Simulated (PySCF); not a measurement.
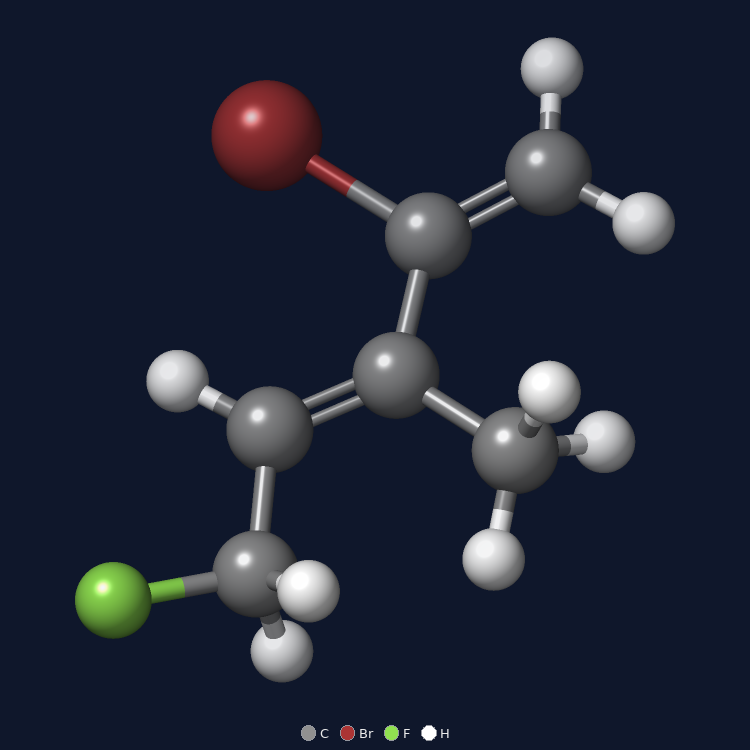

Geometry: a frame of a GFN2-xTB molecular-dynamics simulation, not a minimum. Level of theory: PBE0/pcSseg-1, gas phase (PySCF 2.14.0).

What does the calculation give?

The species is C₆H₈BrF (`C=C(Br)/C(C)=C/CF`).
- dipole moment: 3.25 D
- HOMO energy (Kohn–Sham orbital): −7.15 eV
- LUMO energy (Kohn–Sham orbital): −1.24 eV
- HOMO–LUMO gap: 5.91 eV

Cost: the PBE0/pcSseg-1 NMR shielding run behind this (16 atoms in its input) took 93 s (wall time) on one thread (processor not recorded).
